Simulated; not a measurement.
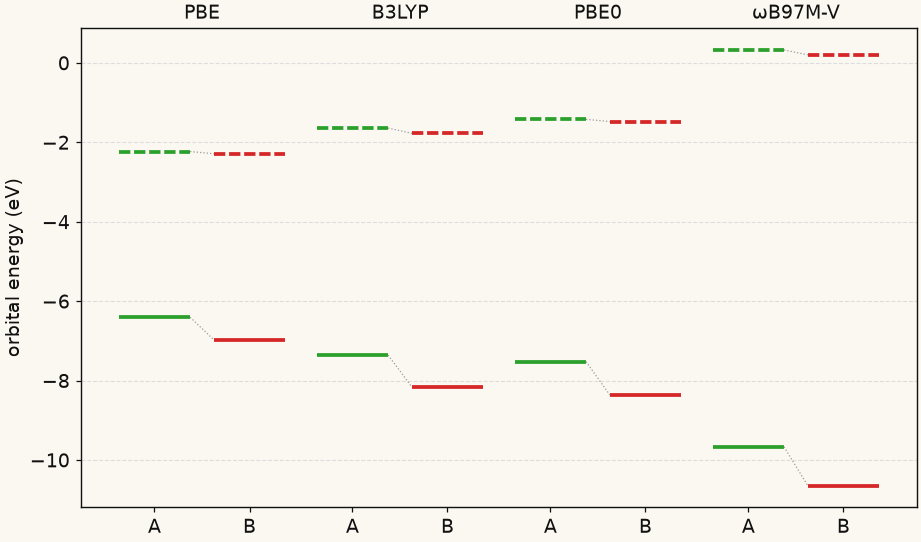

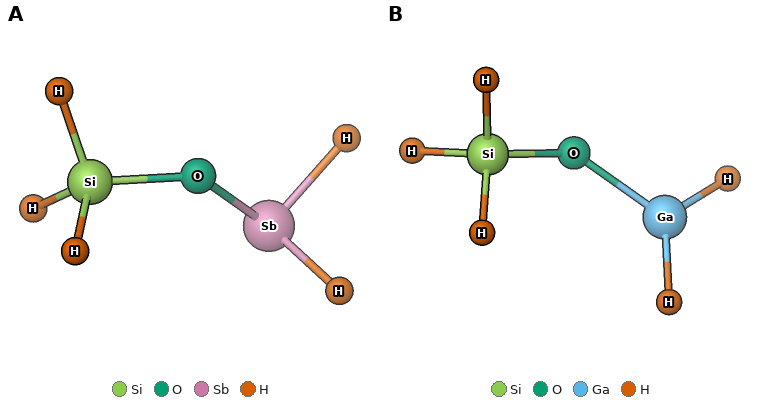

One change: A, SiSbH₅O (SMILES [SiH3][O][SbH2]), becomes B, GaSiH₅O (SMILES [SiH3][O][GaH2]). SbH₂ on O is replaced by GaH₂. HOMO (solid) and LUMO (dashed) computed in def2-TZVPP at PBE0-D4/def2-TZVP geometries, both minima by their frequencies, gas phase. Empty levels above zero depend strongly on the basis.

Q: What does the change do to HOMO and LUMO?

A: PBE: the HOMO falls by 0.57 eV, the LUMO falls by 0.06 eV, and the separation goes from 4.17 to 4.69 eV. B3LYP: the HOMO falls by 0.80 eV, the LUMO falls by 0.13 eV, and the separation goes from 5.72 to 6.39 eV. PBE0: the HOMO falls by 0.84 eV, the LUMO falls by 0.06 eV, and the separation goes from 6.10 to 6.88 eV. ωB97M-V: the HOMO falls by 0.98 eV, the LUMO falls by 0.12 eV, and the separation goes from 9.99 to 10.85 eV.

Q: Do the functionals agree on the effect?

A: They agree on the direction for both levels; the HOMO shift lies between −0.98 and −0.57 eV and the LUMO shift between −0.13 and −0.06 eV, while the separations themselves differ by up to 6.2 eV between functionals.

Known limits of this run: core potentials past krypton; spin-orbit coupling is left out, and with Sb it can shift these values.
